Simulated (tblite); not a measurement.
## Run report: C2H8F2O3Si4, geometry relaxation

C2H8F2O3Si4, SMILES C=C[Si@@H]1O[Si@H]([SiH3])O[Si](F)(F)O1, computed with GFN2-xTB geometry optimisation, gas phase (tblite 0.8.0).

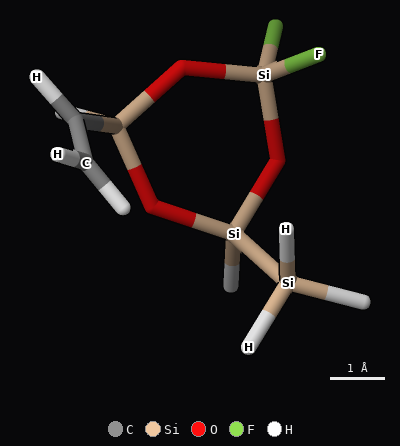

**Figure 1.** The starting structure (stick view, seen at a tilt). Bond lengths as drawn: C–C 1.34 Å, C–H 1.08 to 1.09 Å, C–Si 1.82 Å, F–Si 1.59 to 1.60 Å, H–Si 1.48 to 1.49 Å, O–Si 1.65 to 1.68 Å and Si–Si 2.34 Å.

Input
```
{"job": {"xc": "GFN2-xTB", "basis": "xTB", "kind": "relax"}, "charge": 0, "multiplicity": 1}
C      2.242300    -1.895400     0.094000
C      2.338400    -0.820800     0.887500
Si     1.016100     0.317200     1.411200
O     -0.510900    -0.342700     1.210700
Si    -1.852100     0.124600     0.350100
Si    -2.035000    -1.152500    -1.597400
O     -1.591600     1.728800    -0.055000
Si    -0.161300     2.562100    -0.237900
F      0.175400     2.642400    -1.800200
F     -0.316200     4.018200     0.387100
O      1.033400     1.728500     0.532300
H      3.102100    -2.501300    -0.135800
H      1.286600    -2.199700    -0.338700
H      3.315700    -0.569100     1.311300
H      1.186800     0.662900     2.838300
H     -3.067300     0.013200     1.200800
H     -3.162200    -0.679200    -2.434200
H     -2.240400    -2.592500    -1.259600
H     -0.769600    -1.035200    -2.371900
```

The first line tells a small driver script what to run in tblite; the rest is the geometry in Å.

Run as:
```bash
OMP_NUM_THREADS=1 python <driver script> task.json out
```

The program's output
```
step      E/eV     max force
  0   -1016.10143    2.217
  1   -1016.27592    1.035
  2   -1016.34248    0.876
  3   -1016.39794    0.730
  4   -1016.43868    0.465
  5   -1016.45608    0.407
  6   -1016.48129    0.393
  7   -1016.49648    0.366
  8   -1016.51761    0.277
  9   -1016.53292    0.345
 10   -1016.54454    0.293
 11   -1016.55108    0.173
 12   -1016.55617    0.161
 13   -1016.56053    0.150
 14   -1016.56349    0.136
 15   -1016.56521    0.092
 16   -1016.56664    0.107
 17   -1016.56844    0.119
 18   -1016.57060    0.118
 19   -1016.57254    0.122
 20   -1016.57377    0.080
 21   -1016.57455    0.059
 22   -1016.57522    0.072
 23   -1016.57590    0.076
 24   -1016.57665    0.066
 25   -1016.57746    0.080
 26   -1016.57823    0.072
 27   -1016.57882    0.066
 28   -1016.57924    0.053
 29   -1016.57959    0.043
 30   -1016.57994    0.046
 31   -1016.58029    0.046
 32   -1016.58061    0.046
 33   -1016.58087    0.042
 34   -1016.58111    0.043
 35   -1016.58138    0.047
 36   -1016.58175    0.056
 37   -1016.58222    0.063
 38   -1016.58281    0.070
 39   -1016.58356    0.083
 40   -1016.58446    0.091
 41   -1016.58543    0.090
 42   -1016.58628    0.058
 43   -1016.58693    0.054
 44   -1016.58750    0.054
 45   -1016.58822    0.088
 46   -1016.58927    0.102
 47   -1016.59052    0.088
 48   -1016.59166    0.085
 49   -1016.59257    0.084
 50   -1016.59341    0.072
 51   -1016.59429    0.086
 52   -1016.59502    0.063
 53   -1016.59540    0.077
 54   -1016.59573    0.039
 55   -1016.59573    0.039
 56   -1016.59584    0.035
 57   -1016.59626    0.032
 58   -1016.59639    0.032
 59   -1016.59662    0.033
 60   -1016.59674    0.048
 61   -1016.59690    0.032
 62   -1016.59707    0.041
 63   -1016.59722    0.031
 64   -1016.59732    0.025
 65   -1016.59741    0.023
 66   -1016.59754    0.029
 67   -1016.59771    0.042
 68   -1016.59792    0.046
 69   -1016.59812    0.043
 70   -1016.59831    0.031
 71   -1016.59849    0.031
 72   -1016.59867    0.030
 73   -1016.59881    0.031
 74   -1016.59893    0.029
 75   -1016.59903    0.022
 76   -1016.59914    0.027
 77   -1016.59926    0.025
 78   -1016.59935    0.023
 79   -1016.59940    0.021
 80   -1016.59944    0.016
 81   -1016.59949    0.017
 82   -1016.59954    0.017
 83   -1016.59958    0.015
 84   -1016.59961    0.013
 85   -1016.59964    0.013
 86   -1016.59968    0.015
 87   -1016.59973    0.019
 88   -1016.59978    0.018
 89   -1016.59982    0.018
 90   -1016.59987    0.021
 91   -1016.59992    0.017
 92   -1016.59998    0.021
 93   -1016.60005    0.020
 94   -1016.60012    0.024
 95   -1016.60019    0.023
 96   -1016.60026    0.022
 97   -1016.60034    0.019
 98   -1016.60044    0.029
 99   -1016.60055    0.039
100   -1016.60067    0.037
101   -1016.60078    0.025
102   -1016.60088    0.025
103   -1016.60096    0.023
104   -1016.60103    0.027
105   -1016.60110    0.025
106   -1016.60118    0.023
107   -1016.60127    0.024
108   -1016.60136    0.024
109   -1016.60148    0.025
110   -1016.60158    0.024
111   -1016.60165    0.017
112   -1016.60171    0.017
113   -1016.60177    0.021
114   -1016.60185    0.023
115   -1016.60196    0.021
116   -1016.60204    0.014
117   -1016.60208    0.012
118   -1016.60210    0.012
119   -1016.60213    0.013
120   -1016.60216    0.013
121   -1016.60220    0.013
122   -1016.60222    0.009
123   -1016.60223    0.008
124   -1016.60225    0.009
125   -1016.60226    0.006
126   -1016.60227    0.007
127   -1016.60228    0.005
128   -1016.60228    0.003
```

Trajectory as extended XYZ (Å, eV, eV/Å), 12 frames, from step=0 to step=128
```
19
Properties=species:S:1:pos:R:3:forces:R:3 step=0 energy=-1016.10143
C     2.2423   -1.8954    0.0940   -0.3010   0.6000   0.3800
C     2.3384   -0.8208    0.8875    1.0660  -1.1970  -0.8420
Si    1.0161    0.3172    1.4112   -2.0460   0.7600   0.3900
O    -0.5109   -0.3427    1.2107    0.4210   0.6860  -0.1920
Si   -1.8521    0.1246    0.3501    0.2340  -0.2310  -0.2350
Si   -2.0350   -1.1525   -1.5974    0.3470   0.2940   0.4070
O    -1.5916    1.7288   -0.0550    1.4480   0.4930  -0.0670
Si   -0.1613    2.5621   -0.2379   -0.6580  -1.9000   0.8820
F     0.1754    2.6424   -1.8002   -0.0840   0.0810   0.6040
F    -0.3162    4.0182    0.3871    0.0770  -0.4380  -0.2670
O     1.0334    1.7285    0.5323   -0.9830   0.4900  -0.4940
H     3.1021   -2.5013   -0.1358   -0.0140  -0.0960  -0.0420
H     1.2866   -2.1997   -0.3387    0.4220   0.1480   0.1800
H     3.3157   -0.5691    1.3113   -0.2350  -0.1970  -0.2340
H     1.1868    0.6629    2.8383   -0.2280   0.0820  -0.3540
H    -3.0673    0.0132    1.2008    0.5970   0.4290   0.0630
H    -3.1622   -0.6792   -2.4342    0.2200  -0.2050   0.0760
H    -2.2404   -2.5925   -1.2596    0.0300   0.3790  -0.2040
H    -0.7696   -1.0352   -2.3719   -0.3130  -0.1770  -0.0500
19
Properties=species:S:1:pos:R:3:forces:R:3 step=11 energy=-1016.55108
C     2.2293   -1.8912    0.0805    0.0110   0.0630   0.0830
C     2.3431   -0.8170    0.8486   -0.0790   0.0710   0.0830
Si    0.9618    0.3203    1.4268   -0.0120  -0.0480   0.0030
O    -0.5064   -0.3452    1.2024    0.0070   0.0150  -0.1260
Si   -1.8217    0.1119    0.3363   -0.0770  -0.0680  -0.0010
Si   -1.9603   -1.1199   -1.6015   -0.0570   0.0130   0.0870
O    -1.5992    1.6989   -0.0727    0.1090  -0.1310   0.0280
Si   -0.2021    2.4526   -0.1819    0.0110   0.0760  -0.0510
F     0.1647    2.6145   -1.7164    0.0580  -0.0380  -0.1380
F    -0.3460    3.9206    0.3858   -0.0470   0.1020   0.1180
O     1.0024    1.7087    0.5496   -0.0330  -0.0310  -0.0240
H     3.0822   -2.5164   -0.1388   -0.0530  -0.0080  -0.0910
H     1.2831   -2.1919   -0.3447    0.0500   0.0050   0.0400
H     3.3174   -0.5702    1.2581   -0.0570  -0.0580  -0.0820
H     1.0403    0.7502    2.8150   -0.0330  -0.0160   0.0300
H    -2.8926    0.2280    1.3280    0.0960   0.0190   0.0100
H    -3.1118   -0.7134   -2.4238    0.0830   0.0310   0.0080
H    -2.2239   -2.5341   -1.2851    0.0690   0.0050   0.0000
H    -0.7701   -1.0972   -2.4736   -0.0440  -0.0030   0.0220
19
Properties=species:S:1:pos:R:3:forces:R:3 step=23 energy=-1016.57590
C     2.2059   -1.8772    0.0870   -0.0020  -0.0130  -0.0060
C     2.3305   -0.8102    0.8616    0.0300  -0.0140  -0.0110
Si    0.9504    0.3194    1.4290   -0.0200   0.0240   0.0220
O    -0.4843   -0.3822    1.1428   -0.0160  -0.0200   0.0150
Si   -1.8243    0.1056    0.3427   -0.0160  -0.0370  -0.0390
Si   -1.9683   -1.1297   -1.5825    0.0260  -0.0310  -0.0640
O    -1.5688    1.6713   -0.1085    0.0010   0.0030  -0.0180
Si   -0.1869    2.4533   -0.1984   -0.0020   0.0140  -0.0050
F     0.1963    2.6158   -1.7314    0.0300   0.0220   0.0100
F    -0.3780    3.9005    0.4174    0.0070   0.0090  -0.0040
O     1.0066    1.7049    0.5473    0.0040   0.0140  -0.0090
H     3.0538   -2.4891   -0.1821   -0.0180  -0.0140  -0.0170
H     1.2509   -2.1868   -0.3075   -0.0090   0.0180   0.0130
H     3.3133   -0.5628    1.2383    0.0430   0.0150  -0.0140
H     0.9715    0.7473    2.8193   -0.0090  -0.0010   0.0330
H    -2.8290    0.2729    1.3892   -0.0080   0.0010   0.0170
H    -3.0859   -0.6901   -2.4312   -0.0020  -0.0400   0.0310
H    -2.1833   -2.5558   -1.2798   -0.0200   0.0400  -0.0100
H    -0.7801   -1.0980   -2.4606   -0.0170   0.0110   0.0540
19
Properties=species:S:1:pos:R:3:forces:R:3 step=34 energy=-1016.58111
C     2.1901   -1.8671    0.0899   -0.0060   0.0010  -0.0140
C     2.3390   -0.8006    0.8608   -0.0040   0.0090  -0.0160
Si    0.9491    0.3162    1.4383    0.0030   0.0140  -0.0020
O    -0.4780   -0.3960    1.1344   -0.0130   0.0180  -0.0040
Si   -1.8182    0.0985    0.3375   -0.0110   0.0020  -0.0210
Si   -1.9698   -1.1411   -1.5831   -0.0120  -0.0110   0.0040
O    -1.5534    1.6561   -0.1462    0.0140  -0.0210   0.0140
Si   -0.1778    2.4536   -0.2013   -0.0010   0.0020   0.0050
F     0.2406    2.6465   -1.7214    0.0100   0.0000   0.0120
F    -0.3866    3.8959    0.4216   -0.0030  -0.0050   0.0070
O     1.0056    1.7036    0.5593    0.0080   0.0200   0.0080
H     3.0219   -2.4843   -0.2117    0.0220  -0.0130  -0.0040
H     1.2207   -2.1672   -0.2729   -0.0380  -0.0170   0.0020
H     3.3323   -0.5467    1.2056    0.0070   0.0130   0.0010
H     0.9387    0.7359    2.8306    0.0180   0.0040   0.0390
H    -2.8080    0.2809    1.3974   -0.0050   0.0110  -0.0130
H    -3.0970   -0.7219   -2.4263    0.0050   0.0010  -0.0050
H    -2.1924   -2.5644   -1.2872    0.0080  -0.0160   0.0090
H    -0.7665   -1.0884   -2.4329   -0.0020  -0.0120  -0.0210
19
Properties=species:S:1:pos:R:3:forces:R:3 step=46 energy=-1016.58927
C     2.1298   -1.8522    0.0876    0.0020  -0.0190  -0.0400
C     2.3251   -0.7666    0.8213    0.0200  -0.0150  -0.0470
Si    0.9573    0.3341    1.4750   -0.0360  -0.0430   0.0230
O    -0.4744   -0.3670    1.1564   -0.0330  -0.0010  -0.0180
Si   -1.7931    0.0943    0.3042   -0.0370  -0.0150   0.0330
Si   -1.9706   -1.2008   -1.5865    0.0260   0.0670   0.0730
O    -1.4882    1.6278   -0.2256   -0.0270   0.0070  -0.0160
Si   -0.1408    2.4708   -0.1710   -0.0210   0.0000  -0.0030
F     0.3638    2.7010   -1.6578    0.0230   0.0140  -0.0290
F    -0.4326    3.8918    0.4656   -0.0200   0.0410   0.0100
O     1.0172    1.7569    0.6583    0.0000  -0.0010   0.0050
H     2.9416   -2.4661   -0.2715    0.0230   0.0050   0.0040
H     1.1382   -2.1731   -0.1905   -0.0120  -0.0040   0.0320
H     3.3395   -0.4848    1.0726   -0.0130  -0.0110   0.0100
H     0.9633    0.6942    2.8839    0.0000   0.0060   0.0160
H    -2.8152    0.3237    1.3319    0.0640  -0.0170  -0.0630
H    -3.1055   -0.8062   -2.4308   -0.0140   0.0100   0.0200
H    -2.1807   -2.6227   -1.2742    0.0140   0.0060   0.0310
H    -0.7846   -1.1458   -2.4565    0.0390  -0.0310  -0.0380
19
Properties=species:S:1:pos:R:3:forces:R:3 step=58 energy=-1016.59639
C     2.0904   -1.8523    0.0778    0.0070   0.0050  -0.0030
C     2.3068   -0.7518    0.7833   -0.0280   0.0050  -0.0100
Si    0.9524    0.3318    1.4974   -0.0120   0.0070   0.0080
O    -0.4854   -0.3518    1.1699    0.0080  -0.0130   0.0050
Si   -1.7733    0.1055    0.2735    0.0110   0.0030   0.0010
Si   -1.9434   -1.2237   -1.5842    0.0160  -0.0170  -0.0200
O    -1.4512    1.6228   -0.2888   -0.0160   0.0070  -0.0020
Si   -0.1255    2.4905   -0.1503    0.0130   0.0060   0.0080
F     0.4558    2.7481   -1.6049    0.0020   0.0140  -0.0050
F    -0.4791    3.8975    0.4883   -0.0020   0.0120  -0.0060
O     0.9980    1.7852    0.7325    0.0120  -0.0060  -0.0020
H     2.8931   -2.4521   -0.3215    0.0250  -0.0200  -0.0050
H     1.0901   -2.1991   -0.1278   -0.0080  -0.0030  -0.0010
H     3.3274   -0.4474    0.9750    0.0010  -0.0020  -0.0100
H     0.9806    0.6577    2.9150   -0.0150  -0.0160  -0.0080
H    -2.8112    0.3496    1.2734   -0.0210   0.0100   0.0100
H    -3.1068   -0.8481   -2.3994    0.0120  -0.0080   0.0010
H    -2.1464   -2.6357   -1.2225    0.0060   0.0080   0.0180
H    -0.7820   -1.2174   -2.4942   -0.0110   0.0080   0.0200
19
Properties=species:S:1:pos:R:3:forces:R:3 step=69 energy=-1016.59812
C     2.0920   -1.8601    0.0691    0.0040  -0.0040   0.0130
C     2.2995   -0.7526    0.7668    0.0000  -0.0190   0.0150
Si    0.9440    0.3238    1.4903    0.0050   0.0110  -0.0070
O    -0.4955   -0.3539    1.1653   -0.0040  -0.0210   0.0080
Si   -1.7817    0.1171    0.2747   -0.0040   0.0010  -0.0080
Si   -1.9343   -1.2234   -1.5738   -0.0110  -0.0150  -0.0170
O    -1.4499    1.6327   -0.2835   -0.0290   0.0280  -0.0140
Si   -0.1223    2.4987   -0.1471   -0.0070  -0.0020  -0.0020
F     0.4553    2.7651   -1.6017    0.0060  -0.0040   0.0050
F    -0.4741    3.9088    0.4861    0.0090  -0.0070   0.0120
O     0.9961    1.7806    0.7319    0.0170   0.0260   0.0010
H     2.9020   -2.4584   -0.3206   -0.0150   0.0050  -0.0110
H     1.0936   -2.2158   -0.1342    0.0150  -0.0010  -0.0040
H     3.3193   -0.4434    0.9577   -0.0120   0.0050  -0.0130
H     0.9584    0.6367    2.9101    0.0150  -0.0020   0.0100
H    -2.8215    0.3633    1.2724   -0.0090   0.0130   0.0080
H    -3.0931   -0.8667   -2.4026   -0.0030  -0.0060  -0.0030
H    -2.1286   -2.6310   -1.1925    0.0080  -0.0050   0.0040
H    -0.7690   -1.2124   -2.4757    0.0150  -0.0020   0.0020
19
Properties=species:S:1:pos:R:3:forces:R:3 step=81 energy=-1016.59949
C     2.0907   -1.8700    0.0634   -0.0030   0.0020   0.0020
C     2.2889   -0.7575    0.7552   -0.0040   0.0090   0.0060
Si    0.9348    0.3178    1.4829   -0.0140   0.0040   0.0020
O    -0.5098   -0.3482    1.1547   -0.0040  -0.0010   0.0070
Si   -1.7958    0.1349    0.2680    0.0060   0.0100   0.0100
Si   -1.9268   -1.2273   -1.5683    0.0090   0.0090   0.0120
O    -1.4612    1.6543   -0.2830    0.0090  -0.0070   0.0000
Si   -0.1244    2.5060   -0.1412    0.0040  -0.0020   0.0030
F     0.4582    2.7716   -1.5942   -0.0030   0.0020   0.0020
F    -0.4606    3.9147    0.5037    0.0000  -0.0030   0.0010
O     0.9920    1.7798    0.7340    0.0010  -0.0010   0.0020
H     2.9053   -2.4582   -0.3308    0.0000  -0.0050  -0.0070
H     1.0969   -2.2394   -0.1342   -0.0080  -0.0020   0.0020
H     3.3059   -0.4344    0.9357    0.0090   0.0010  -0.0080
H     0.9584    0.6182    2.9062    0.0050   0.0010  -0.0070
H    -2.8312    0.3900    1.2695   -0.0010  -0.0020  -0.0100
H    -3.0822   -0.8979   -2.4119   -0.0050  -0.0050  -0.0090
H    -2.1015   -2.6310   -1.1648   -0.0020  -0.0100   0.0000
H    -0.7474   -1.2141   -2.4522    0.0030   0.0000  -0.0090
19
Properties=species:S:1:pos:R:3:forces:R:3 step=93 energy=-1016.60005
C     2.0805   -1.8732    0.0605   -0.0010   0.0110   0.0070
C     2.2824   -0.7573    0.7462   -0.0150   0.0120   0.0040
Si    0.9324    0.3165    1.4861   -0.0040   0.0100   0.0020
O    -0.5199   -0.3398    1.1697    0.0070   0.0020  -0.0040
Si   -1.7977    0.1385    0.2672    0.0150   0.0060  -0.0040
Si   -1.9175   -1.2312   -1.5659    0.0040  -0.0040   0.0010
O    -1.4544    1.6551   -0.2852    0.0030   0.0050  -0.0060
Si   -0.1197    2.5089   -0.1359    0.0030  -0.0010   0.0030
F     0.4604    2.7833   -1.5884    0.0020   0.0000   0.0110
F    -0.4559    3.9140    0.5173   -0.0050  -0.0080  -0.0040
O     0.9956    1.7794    0.7381   -0.0090  -0.0090  -0.0040
H     2.8931   -2.4579   -0.3441   -0.0140  -0.0010  -0.0020
H     1.0852   -2.2478   -0.1216    0.0090  -0.0020   0.0030
H     3.3001   -0.4255    0.9105   -0.0090  -0.0130  -0.0100
H     0.9676    0.6178    2.9091    0.0000  -0.0050  -0.0120
H    -2.8450    0.4003    1.2541    0.0030  -0.0070   0.0010
H    -3.0727   -0.9224   -2.4192    0.0050   0.0070   0.0110
H    -2.0864   -2.6344   -1.1553    0.0070  -0.0010  -0.0010
H    -0.7378   -1.2152   -2.4506   -0.0020  -0.0010   0.0060
19
Properties=species:S:1:pos:R:3:forces:R:3 step=104 energy=-1016.60103
C     2.0487   -1.8780    0.0566    0.0010   0.0060  -0.0010
C     2.2628   -0.7553    0.7276    0.0020   0.0020  -0.0090
Si    0.9287    0.3203    1.4930    0.0130  -0.0110  -0.0060
O    -0.5315   -0.3240    1.1907    0.0080  -0.0010  -0.0040
Si   -1.7911    0.1449    0.2596   -0.0070  -0.0050   0.0040
Si   -1.8908   -1.2429   -1.5585   -0.0020  -0.0010  -0.0030
O    -1.4419    1.6567   -0.3012   -0.0020  -0.0020  -0.0010
Si   -0.1135    2.5162   -0.1300   -0.0030  -0.0030   0.0040
F     0.4799    2.8120   -1.5723   -0.0010   0.0010   0.0010
F    -0.4623    3.9101    0.5400   -0.0080   0.0050  -0.0040
O     0.9979    1.7811    0.7433    0.0040   0.0060   0.0110
H     2.8548   -2.4560   -0.3706   -0.0260  -0.0070   0.0030
H     1.0519   -2.2643   -0.0912    0.0190   0.0040   0.0040
H     3.2835   -0.4154    0.8527   -0.0130  -0.0060   0.0020
H     0.9785    0.6147    2.9160   -0.0020   0.0040  -0.0010
H    -2.8576    0.4021    1.2261    0.0040   0.0140   0.0090
H    -3.0520   -0.9469   -2.4076    0.0020  -0.0050  -0.0010
H    -2.0429   -2.6450   -1.1380    0.0020   0.0020  -0.0030
H    -0.7130   -1.2211   -2.4437    0.0090  -0.0020  -0.0080
19
Properties=species:S:1:pos:R:3:forces:R:3 step=116 energy=-1016.60204
C     2.0097   -1.8848    0.0530   -0.0010   0.0060  -0.0010
C     2.2461   -0.7535    0.7019    0.0040   0.0040  -0.0040
Si    0.9314    0.3251    1.4961   -0.0020  -0.0050   0.0030
O    -0.5322   -0.3150    1.2016   -0.0050   0.0060  -0.0070
Si   -1.7832    0.1479    0.2560   -0.0110  -0.0060   0.0030
Si   -1.8595   -1.2541   -1.5538    0.0000   0.0010   0.0030
O    -1.4283    1.6531   -0.3185    0.0020  -0.0010   0.0020
Si   -0.1127    2.5252   -0.1179   -0.0010   0.0040  -0.0090
F     0.4976    2.8391   -1.5491    0.0060   0.0020  -0.0110
F    -0.4880    3.9114    0.5538   -0.0020   0.0030   0.0060
O     0.9944    1.7956    0.7652    0.0030   0.0060   0.0020
H     2.7989   -2.4706   -0.3943   -0.0130  -0.0010   0.0050
H     1.0081   -2.2714   -0.0559    0.0130   0.0040   0.0020
H     3.2696   -0.4110    0.7903   -0.0050  -0.0090  -0.0010
H     0.9891    0.6109    2.9199    0.0080  -0.0060   0.0070
H    -2.8533    0.4246    1.2143    0.0030  -0.0100  -0.0010
H    -3.0254   -0.9811   -2.4037   -0.0010  -0.0040  -0.0050
H    -1.9896   -2.6561   -1.1258   -0.0030  -0.0030   0.0040
H    -0.6824   -1.2262   -2.4406    0.0030   0.0090   0.0010
19
Properties=species:S:1:pos:R:3:forces:R:3 step=128 energy=-1016.60228
C     1.9960   -1.8856    0.0527    0.0000  -0.0010  -0.0030
C     2.2407   -0.7514    0.6929    0.0010   0.0010   0.0020
Si    0.9325    0.3281    1.4966    0.0000   0.0010   0.0000
O    -0.5331   -0.3085    1.2046    0.0000  -0.0020   0.0020
Si   -1.7823    0.1492    0.2541    0.0010   0.0000   0.0000
Si   -1.8511   -1.2577   -1.5520    0.0000   0.0000  -0.0010
O    -1.4234    1.6521   -0.3248    0.0000   0.0010   0.0020
Si   -0.1117    2.5287   -0.1165   -0.0010   0.0020   0.0010
F     0.5046    2.8487   -1.5440    0.0000  -0.0020   0.0010
F    -0.4953    3.9113    0.5585   -0.0010   0.0020  -0.0010
O     0.9934    1.8022    0.7724   -0.0010  -0.0010  -0.0020
H     2.7785   -2.4764   -0.3990    0.0000  -0.0030   0.0010
H     0.9929   -2.2706   -0.0439   -0.0010   0.0000  -0.0010
H     3.2657   -0.4114    0.7704    0.0010   0.0000   0.0000
H     0.9989    0.6034    2.9223    0.0010   0.0010   0.0000
H    -2.8537    0.4238    1.2108   -0.0020   0.0000   0.0000
H    -3.0165   -0.9973   -2.4069   -0.0010   0.0000   0.0010
H    -1.9738   -2.6593   -1.1196    0.0020   0.0010   0.0000
H    -0.6719   -1.2199   -2.4359    0.0020   0.0000   0.0010
```

Key numbers

- outcome: converged
- total energy: −1016.6023 eV
- hardware: 1 CPU thread, shared host
- wall time: 1.4 s
- peak memory: 0.2 GiB

Hardware used: one thread of Arm Neoverse V2. The machine was shared with other jobs.
